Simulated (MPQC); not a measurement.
**CoF2 (SMILES [F][Co][F]): levels of theory compared**

Aim: a comparison of 3 runs (UHF/STO-3G, UHF/def2-SVP, UB3LYP/6-31G*) of CoF2. 

The results are computed with MPQC 2.3.1.

3 further runs of the same task are left out: 2 that didn't finish, 1 set aside as unsound or not needed.

## (1) The molecule

CoF2 has 3 atoms, charge 0, and is taken as a quartet. SMILES: `[F][Co][F]`. Geometry: a GFN2-xTB relaxation, a rough one for these elements and not checked as a minimum.

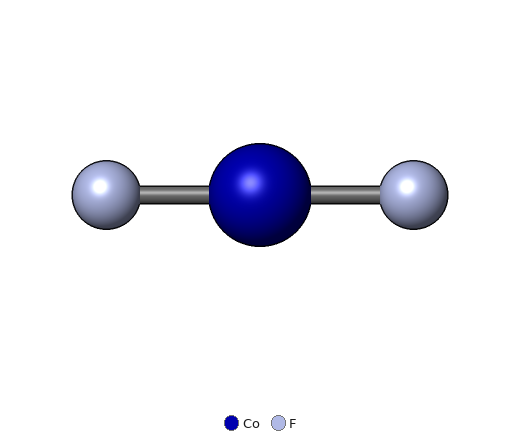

Viewed from a chosen angle; cobalt blue, fluorine light blue.

## (2) Energy and gradient at UHF/STO-3G (run 1)

File input.in:

```
molecule<Molecule>: (
   symmetry = c1
   unit = angstrom
   { atoms geometry } = {
      Co [ 0.000020 0.000010 0.000070 ]
      F  [ -0.015840 -0.019580 1.616250 ]
      F  [ 0.015830 0.019570 -1.616320 ]
   }
)
basis<GaussianBasisSet>: (
   name = "STO-3G"
   molecule = $:molecule
   basisdir = "."
   puream = yes
)
mpqc: (
   checkpoint = no
   savestate = no
   restart = no
   do_energy = yes
   do_gradient = yes
   optimize = no
   mole<UHF>: (
      molecule = $:molecule
      basis = $:basis
      total_charge = 0
      multiplicity = 4
      memory = 1000000000
      print_evals = yes
      maxiter = 120
      value_accuracy = 1e-08
      guess_wavefunction<UHF>: (
         molecule = $:molecule
         total_charge = 0
         multiplicity = 4
         memory = 1000000000
         value_accuracy = 1e-3
         basis<GaussianBasisSet>: (
            name = "STO-3G"
            molecule = $:molecule
         )
      )
   )
)
```

The basis set STO-3G is read from a file made from the Basis Set Exchange's data (not shown).

On the command line:

```bash
$ mpqc -o input.out input.in
```

Standard output:

```text
MPQC: Massively Parallel Quantum Chemistry
[...]
      USCF::init: total charge = 0
[...]
      iter     1 energy = -1553.7486280725 delta = 4.82978e-01
[...]
  <S^2>      = 4.262620
  total scf energy = -1562.5024862043
[...]
Value of the MolecularEnergy: -1562.5024862043
  Gradient of the MolecularEnergy:
      1   -0.0000023515
      2   -0.0000021319
      3    0.0001106098
      4   -0.0000513769
      5   -0.0000638722
      6    0.0053082896
      7    0.0000537284
      8    0.0000660041
      9   -0.0054188994
  Function Parameters:
    value_accuracy    = 9.374702e-09 (1.000000e-08) (computed)
[...]
      symmetry = c1
[...]
      nbasis = 28
[...]
    nalpha = 24
    nbeta = 21
[...]
```

Run time: 0.54 s. Hardware: 1 thread of Arm Neoverse V1, shared host.

## (3) Energy and gradient at UHF/def2-SVP (run 2)

File input.in:

```
molecule<Molecule>: (
    symmetry = c1
    unit = angstrom
    { atoms geometry } = {
        Co [ 0.000020 0.000010 0.000070 ]
        F  [ -0.015840 -0.019580 1.616250 ]
        F  [ 0.015830 0.019570 -1.616320 ]
    }
)
basis<GaussianBasisSet>: (
    name = "def2-SVP"
    molecule = $:molecule
    basisdir = "."
    puream = yes
)
mpqc: (
    checkpoint = no
    savestate = no
    restart = no
    do_energy = yes
    do_gradient = yes
    optimize = no
    mole<UHF>: (
        molecule = $:molecule
        basis = $:basis
        total_charge = 0
        multiplicity = 4
        memory = 1000000000
        print_evals = yes
        maxiter = 120
        value_accuracy = 1e-08
        guess_wavefunction<UHF>: (
            molecule = $:molecule
            total_charge = 0
            multiplicity = 4
            memory = 1000000000
            value_accuracy = 1e-3
            basis<GaussianBasisSet>: (
                name = "STO-3G"
                molecule = $:molecule
            )
        )
    )
)
```

The basis set def2-SVP is read from a file made from the Basis Set Exchange's data (not shown).

On the command line:

```bash
$ mpqc input.in > input.out
```

Standard output:

```text
MPQC: Massively Parallel Quantum Chemistry
[...]
      USCF::init: total charge = 0
[...]
      iter     1 energy = -1553.7486280725 delta = 4.82978e-01
[...]
  <S^2>      = 3.777624
  total scf energy = -1579.9689234451
[...]
Value of the MolecularEnergy: -1579.9689234451
  Gradient of the MolecularEnergy:
      1   -0.0000048194
      2   -0.0000043806
      3    0.0002284693
      4    0.0011271864
      5    0.0013926219
      6   -0.1149204545
      7   -0.0011223670
      8   -0.0013882413
      9    0.1146919853
  Function Parameters:
    value_accuracy    = 6.802731e-09 (1.000000e-08) (computed)
[...]
      symmetry = c1
[...]
      nbasis = 59
[...]
    nalpha = 24
    nbeta = 21
[...]
```

Run time: 4.8 s. Hardware: 1 thread of Arm Neoverse V1, shared host; peak memory 0.22 GiB.

## (4) Energy and gradient at UB3LYP/6-31G(d) (spherical functions) (run 3)

File mol.in:

```
% emacs should use -*- KeyVal -*- mode
molecule<Molecule>: (
  symmetry = c1
  unit = angstrom
  { atoms geometry } = {
    Co [ 0.000020     0.000010     0.000070 ]
    F  [ -0.015840    -0.019580     1.616250 ]
    F  [ 0.015830     0.019570    -1.616320 ]
  }
)
basis<GaussianBasisSet>: (
  name = "6-31G*"
  molecule = $:molecule
  basisdir = "."
  puream = yes
)
mpqc: (
  checkpoint = no
  savestate = no
  restart = no
  do_energy = yes
  do_gradient = yes
  optimize = no
  mole<UKS>: (
    molecule = $:molecule
    basis = $:basis
    total_charge = 0
    multiplicity = 4
    memory = 1000000000
    print_evals = yes
    maxiter = 120
    value_accuracy = 1e-08
    functional<StdDenFunctional>: ( name = "B3LYP" )
    integrator<RadialAngularIntegrator>: ( grid = xfine )
    guess_wavefunction<UHF>: (
      molecule = $:molecule
      total_charge = 0
      multiplicity = 4
      memory = 1000000000
      value_accuracy = 1e-3
      basis<GaussianBasisSet>: (
        name = "STO-3G"
        molecule = $:molecule
      )
    )
  )
)
```

The basis set 6-31G* is read from a file made from the Basis Set Exchange's data (not shown).

On the command line:

```bash
$ mpqc -o mol.out mol.in
```

Standard output:

```text
MPQC: Massively Parallel Quantum Chemistry
[...]
      USCF::init: total charge = 0
[...]
      iter     1 energy = -1553.7486280725 delta = 4.82978e-01
[...]
  WARNING: BeckeIntegrationWeight usually uses the atomic maximum
           probability radius, however this is not available for
[...]
  Integrated electron density error = 0.001391669773
  iter     1 energy = -1581.2276825977 delta = 2.03561e-01
[...]
  Integrated electron density error = 0.000002248591
  iter    64 energy = -1582.3366657493 delta = 2.55283e-08
  Integrated electron density error = 0.000002248592
  iter    65 energy = -1582.3366657493 delta = 3.50722e-08
  Integrated electron density error = 0.000002248584
  iter    66 energy = -1582.3366657494 delta = 1.25359e-07
[...]
  <S^2>      = 3.766281
  total scf energy = -1582.3366657494
[...]
  Integrated electron density error = 0.000002242666
  Total Gradient:
[...]
Value of the MolecularEnergy: -1582.3366657494
  Gradient of the MolecularEnergy:
      1   -0.0000035118
      2   -0.0000034169
      3    0.0002048841
      4    0.0006868329
      5    0.0008490471
      6   -0.0706725405
      7   -0.0006833212
      8   -0.0008456302
      9    0.0704676564
  Unrestricted Kohn-Sham (UKS) Parameters:
    Function Parameters:
[...]
        symmetry = c1
[...]
        nbasis = 62
[...]
      nalpha = 24
      nbeta = 21
[...]
```

Wall time 2.7 min (1 thread of Arm Neoverse V1, shared host); peak memory 0.51 GiB.

## (5) Overview of the runs

```tsv
run	level	integration grid	energy (Eh)	⟨S²⟩	largest force (eV/Å)	wall time
1	UHF/STO-3G	–	-1562.502486	4.263	0.279	0.54 s
2	UHF/def2-SVP	–	-1579.968923	3.778	5.910	4.8 s
3	UB3LYP/6-31G* (spherical functions)	xfine	-1582.336666	3.766	3.635	2.7 min
```

## (6) What came out

| quantity | value |
| --- | --- |
| run 3: total energy | -1582.33667 Eh |
| run 3: ⟨S²⟩ | 3.766 |
| run 3: largest force on an atom | 3.635 eV/Å |

In words: In run 1 the basis is minimal, so the values are rough. Spin contamination of the reference: run 1 ⟨S²⟩ = 4.26. All runs together took 2.8 min, the longest 2.7 min.
